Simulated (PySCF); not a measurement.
## Run report: C₆H₈Si₂, excited-state calculation

The run: excited-state calculation of C₆H₈Si₂. Method and program: TDA HCTH407/MINI, vertical, gas phase, core orbitals frozen in the response (PySCF 2.14.0).

The geometry comes from this level: GFN2-xTB. It belongs to a series of runs on one base structure; here: HCTH407/MINI; 3 states, TDA; grid level 4.

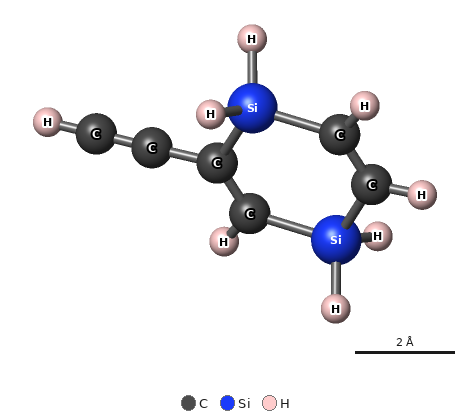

*The structure (ball-and-stick view, seen at a tilt).*

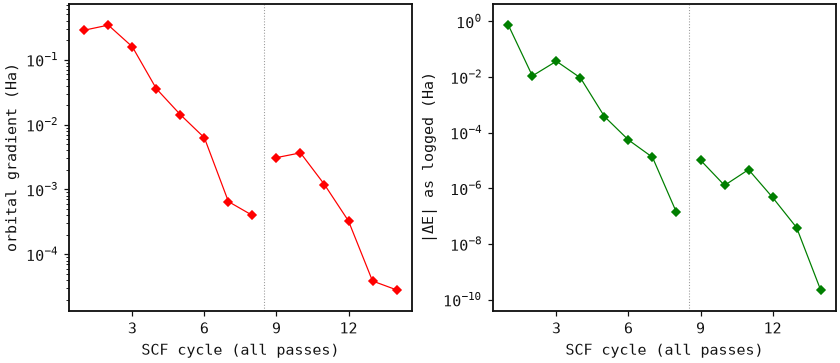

*Convergence of the self-consistent field: orbital gradient and size of the energy change against the SCF cycle. The dotted line marks the change from a coarse to the final integration grid.*

The first 8 cycles use a coarse grid, the final grid takes over at cycle 9, and the field converges after 14 cycles in all.

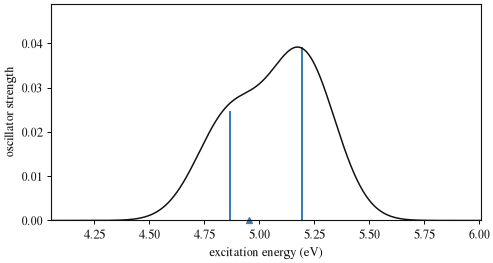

*Computed excitations as sticks (degenerate states added up, dark ones marked on the axis), with a Gaussian envelope of 0.35 eV full width at half maximum, scaled to the tallest.*

Of the 3 states the lowest lies at 4.87 eV (f = 0.025); the strongest line is at 5.20 eV, or 239 nm (f = 0.039).

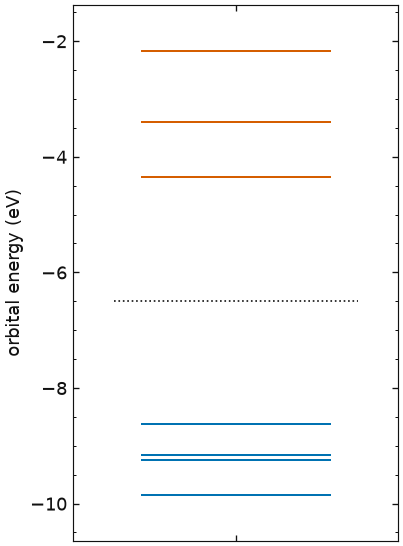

*Orbital energies near the frontier; the dotted line parts filled from empty levels, and levels within 0.02 eV of each other stand side by side.*

Highest filled −8.62 eV, lowest empty −4.36 eV, 4.26 eV apart.

These pictures come from the run below.

**Input file**
```
{"job": {"kind": "uv", "xc": "HCTH407", "basis": "MINI", "nstates": 3, "ntriplets": 2, "tda": true, "grid": 4}, "charge": 0, "multiplicity": 1}
C      3.550844    -0.558865     0.717207
C      2.374743    -0.443934     0.494963
C      0.999045    -0.283714     0.228781
C      0.163212    -1.329949     0.330016
Si    -1.683145    -1.282712     0.010823
C     -2.204543     0.464690    -0.451737
C     -1.381783     1.505635    -0.561342
Si     0.474257     1.467132    -0.269578
H      4.576128    -0.668889     0.912226
H      0.584138    -2.288996     0.621617
H     -2.017755    -2.193415    -1.096924
H     -2.405957    -1.704877     1.222382
H     -3.263683     0.612974    -0.643476
H     -1.791230     2.473022    -0.839448
H      1.189742     1.841764    -1.499589
H      0.828387     2.399076     0.812666
```

The first line tells a small driver script what to run in PySCF; the rest is the geometry in Å.

Launched with:
```bash
OMP_NUM_THREADS=1 python <driver script> task.json out
```

**Log**
```
coarse grid: 14728 points
cycle   1  E = -807.1654224423  dE =  7.307e-01  |g| = 2.857e-01  |ddm| = 6.630e+00
cycle   2  E = -807.1544999573  dE =  1.092e-02  |g| = 3.421e-01  |ddm| = 1.383e+00
cycle   3  E = -807.1913239067  dE = -3.682e-02  |g| = 1.586e-01  |ddm| = 8.318e-01
cycle   4  E = -807.2006339123  dE = -9.310e-03  |g| = 3.575e-02  |ddm| = 2.885e-01
cycle   5  E = -807.2010131617  dE = -3.792e-04  |g| = 1.422e-02  |ddm| = 6.606e-02
cycle   6  E = -807.2010676368  dE = -5.448e-05  |g| = 6.263e-03  |ddm| = 2.704e-02
cycle   7  E = -807.2010806346  dE = -1.300e-05  |g| = 6.493e-04  |ddm| = 9.635e-03
cycle   8  E = -807.2010807694  dE = -1.349e-07  |g| = 3.975e-04  |ddm| = 1.613e-03
final grid: 355152 points
cycle   9  E = -807.2715373611  dE = -1.023e-05  |g| = 3.093e-03  |ddm| = 1.886e-02
cycle  10  E = -807.2715360912  dE =  1.270e-06  |g| = 3.662e-03  |ddm| = 1.391e-02
cycle  11  E = -807.2715407684  dE = -4.677e-06  |g| = 1.188e-03  |ddm| = 8.130e-03
cycle  12  E = -807.2715412372  dE = -4.688e-07  |g| = 3.255e-04  |ddm| = 2.134e-03
cycle  13  E = -807.2715412758  dE = -3.857e-08  |g| = 3.868e-05  |ddm| = 5.813e-04
cycle  14  E = -807.2715412760  dE = -2.226e-10  |g| = 2.822e-05  |ddm| = 1.000e-04
converged SCF energy = -807.2715412760

Static polarisability (au): isotropic 82.516, principal 38.860 81.779 126.909

Singlet excitations
state   eV       nm        f      main configurations
  1   4.8651    254.8   0.02472   H-1->L 0.92
  2   4.9530    250.3   0.00010   H-2->L 1.00
  3   5.1970    238.6   0.03918   H->L+1 0.84, H->L 0.13

Triplet excitations (Tamm-Dancoff, eV): 3.4330 4.5000
```

**Summary**

```csv
quantity,value
outcome,converged
total energy,−807.271541 hartree
HOMO,−8.62 eV
LUMO,−4.36 eV
dipole moment,0.66 D
mean polarisability,82.52 a.u.
lowest singlet excitation,4.87 eV
hardware,"1 CPU thread, shared host"
wall time,21 s
peak memory,0.49 GiB
```

Settings noted for this run: HCTH407/MINI; 3 states, TDA; grid level 4.

Hardware used: one thread of Intel Xeon Platinum 8259CL. The machine was shared with other jobs.
